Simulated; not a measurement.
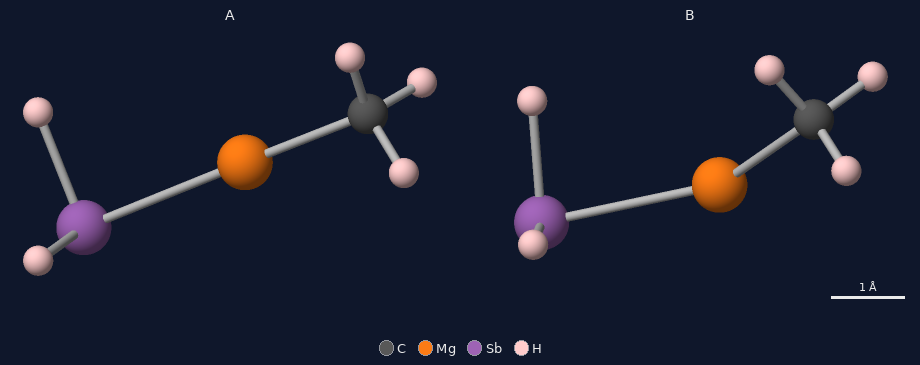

Two geometries of CH₅MgSb, drawn at one scale. One is the start of a relaxation, the other its converged end. The picture is a ball-and-stick view, seen at a tilt.

All numbers below come from RKS B3LYP/def2-SVP. Set-up: no spin polarisation; force threshold 0.015 eV/Å; at most 40 steps.

### Which of the two is the end point?

Structure A is the relaxed one. The run was meant to prepare an end point of a later path (torsion) calculation, from a guessed geometry; whether the relaxed structure still is that end point isn't judged here. After 7 geometry steps the energy has fallen by 4.69 kcal/mol. The largest force component goes from 0.82 to 0.0074 eV/Å. An H atom moves most after the best rigid fit: 0.64 Å. By element the largest moves are H 0.64 Å, Mg 0.62 Å, C 0.24 Å, Sb 0.14 Å. Some distances before and after: Mg–Sb 2.638 → 2.778 Å, C–Mg 2.119 → 2.101 Å, C–H 1.094 → 1.105 Å. Bond angles that change, for instance: C–Mg–Sb 148.7° → 179.3°, Mg–Sb–H 79.1° → 86.4°, Mg–C–H 106.5° → 111.8°. The run took 58 s on 1 thread of Arm Neoverse N1, on a shared host, peak memory 0.17 GiB.
